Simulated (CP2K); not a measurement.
# Core excitations of cyanopyrazine at the C K edge

Cyanopyrazine (C₅H₃N₃) as a free molecule: its C 1s excitations, computed by linear-response time-dependent DFT in CP2K (PBE with 45 % exact exchange, aug-cc-pVDZ basis) at a relaxed geometry; the core level is corrected by the GW2X method. Each line is drawn as a Gaussian of 0.5 eV full width. Dashed lines mark the ionisation thresholds.

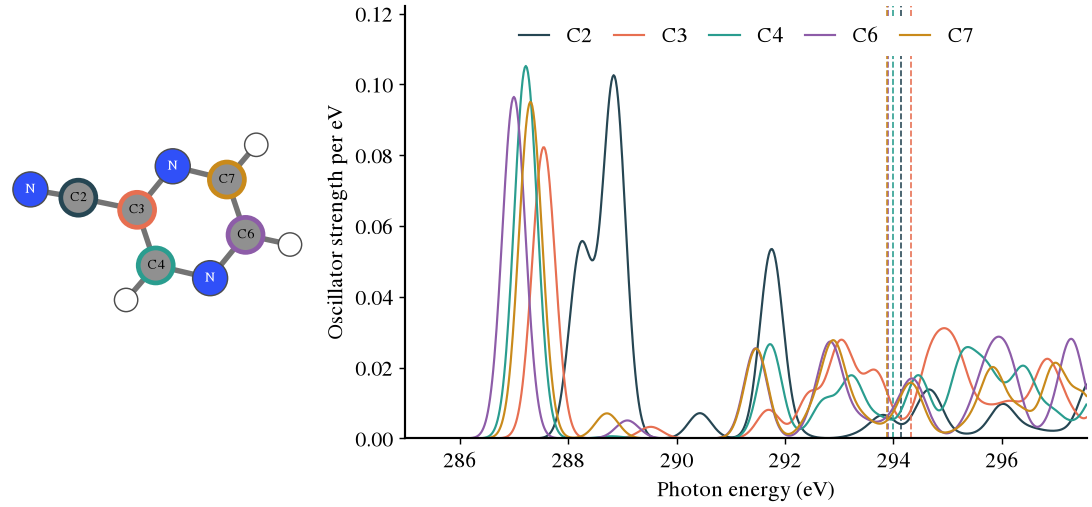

The first maxima lie at 287.0 eV for C6 (bonded to C, N and H), 287.2 eV for C4 (bonded to C, N and H), 287.3 eV for C7 (bonded to C, N and H), 287.6 eV for C3 (bonded to two C and N) and 288.3 eV for C2 (bonded to C and N). The level of C3 is the deepest: its ionisation energy, 294.3 eV, exceeds that of C7 by 0.4 eV. Against measured spectra such C 1s lines come out up to 2.5 eV too high, by how much varies from molecule to molecule. Vibrations aren't included. Above the threshold the continuum is cut into single lines by the finite basis, so their positions mean little.

Measured cost: 58 s on 2 threads of Arm Neoverse V1, shared host (CP2K, core-level spectrum, PBEh(45%), all-electron, C5H3N3, 11 atoms, basis aug-cc-pVDZ).
